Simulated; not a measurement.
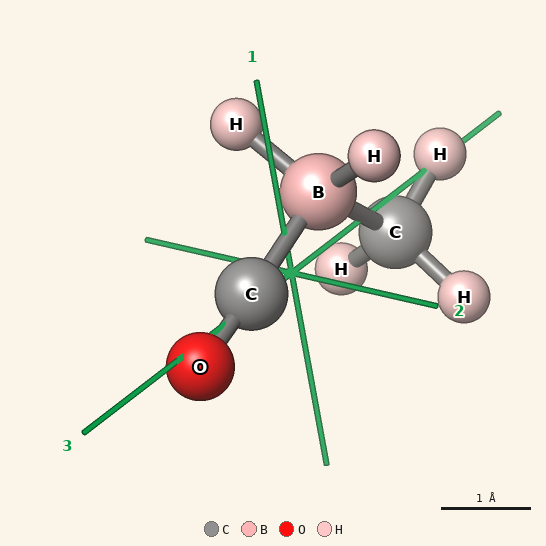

The three principal axes of inertia are drawn and numbered. Distant atoms are faded towards the background colour. The geometry was computed by an optimisation with PBE0-D4/def2-TZVP. No frequency run is at hand to confirm it as a minimum. Masses are those of the most abundant isotopes; constants are for the rigid equilibrium geometry.

Which line is the a axis (least moment of inertia), which b and which c?

Answer. a is line 3, b is line 1, c is line 2; the moments are 18.8, 122, 133 u Å².

What kind of rotor is it, and what are its rotational constants in GHz?

Answer. An asymmetric top (Cs): A = 26.9, B = 4.16, C = 3.79 GHz. Ray's parameter κ is −0.97, close to the prolate limit.

The PBE0-D4/def2-TZVP run behind this (9 atoms in its input) needed 18 s of wall time on 2 threads of Intel Xeon 6975P-C. The host was shared, and the program was a development build.
